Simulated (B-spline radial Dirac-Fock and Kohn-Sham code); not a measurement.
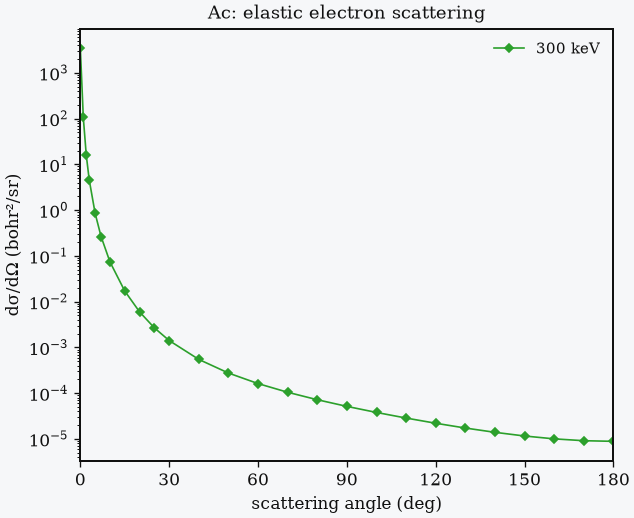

**Figure.** Differential cross section for elastic electron scattering against angle at 300 keV, computed at the marked angles. System: atomic Ac. Computed with a radial B-spline solver: Dirac partial waves in the static Dirac–Fock field with Furness–McCarthy exchange, no polarisation or absorption.

Describe what the figure shows.

At 300 keV the cross section is 3450 bohr²/sr at 0°, 5.1 × 10⁻⁵ at 90° and 8.9 × 10⁻⁶ at 180°, without a marked minimum on this grid; the integral is 0.642 bohr².
